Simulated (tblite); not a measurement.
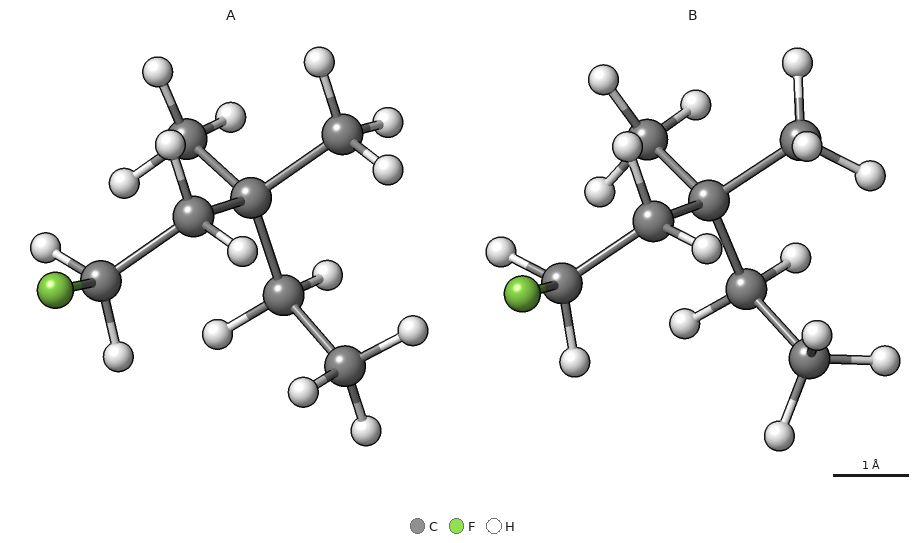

Two geometries of C$_{7}$H$_{15}$F, drawn at one scale. One is the start of a relaxation, the other its converged end. The picture is a ball-and-stick view, seen at a tilt.

Level of theory: GFN2-xTB geometry optimisation, gas phase in tblite. 

Question: Which of the two is the end point?

Answer: Structure A is the relaxed one. An H atom moves most after the best rigid fit: 1.04 Å. Largest moves by element: H 1.04 Å, C 0.14 Å, F 0.10 Å. Among the contacts that change: C–C 1.486 → 1.540 Å, C–H 1.126 → 1.088 Å, C–C 1.489 → 1.522 Å, C–C 1.507 → 1.533 Å. Bond angles that change, for instance: C–C–H 115.8° → 108.8°, C–C–H 113.5° → 108.2°, H–C–H 103.2° → 107.9°. Groups turn about C–C by about 60°, C–C by about 45°. The energy falls by 0.825 eV in 149 geometry steps.

The GFN2-xTB geometry optimisation behind this (23 atoms in its input) took 1.1 s on one thread of Arm Neoverse V1, with a peak memory of 0.18 GiB. The host was shared, so the time is rough.
